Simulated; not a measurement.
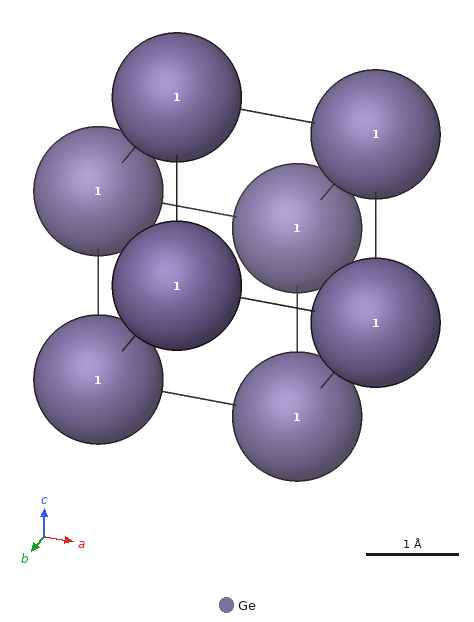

Figure 1. The structure as given in the input (spheres-only view of the cell of the calculation, seen at an oblique angle; atoms are numbered from 1 in the order of the input). An atom can appear more than once, as a periodic image.

**Run report: Ge, single-point calculation**

- system: Ge (Pm-3m, 1 atom in the cell)
- method: DFT, LDA, plane waves, PAW

**Input**
```yaml
crystal:
  lattice:
    - [2.3246147082, 0.0, 0.0]
    - [0.0, 2.3246147082, 0.0]
    - [0.0, 0.0, 2.3246147082]
  atoms:
    - { symbol: Ge, position: [0.0, 0.0, 0.0] }
kpoints:
  mp_grid: { grid: [15, 15, 15] }
scf:
  occupations: { method: fermi_dirac, width: 0.08 }
  max_iter: 75
hamiltonian:
  xc: lda
  pseudopotentials: { kind: paw }
output:
  forces: true
  stress: true
  eigenvalues: true
  populations: true
basis:
  ecutrho_ratio: 0
```

Command:
```bash
dft run input.yaml --threads 1 --pin off --max-ram 2048MiB --backend cpu --events-out ev --progress --plain --runs-dir out
```

**What the program printed**
```
Error: invalid value for `basis.ecutrho_ratio`: must be in [1, 1024]; got 0
```

**Outcome**

```tsv
quantity	value
outcome	refused by the program
space group (tolerance 0.01 Å)	Pm-3m (221)
hardware	1 thread of Arm Neoverse V2, 112 GiB of memory available, shared host
```

**What went wrong**

This input holds a deliberate fault: a density cutoff under the waves' (`basis.ecutrho_ratio`). The density grid cannot represent the products of the waves. The program refused the input: “invalid value for `basis.ecutrho_ratio`: must be in [1, 1024]; got 0”

The run behind this lasted 0.08 s of wall time on one thread of Arm Neoverse V2. The machine was shared with other jobs. The program was a development build.
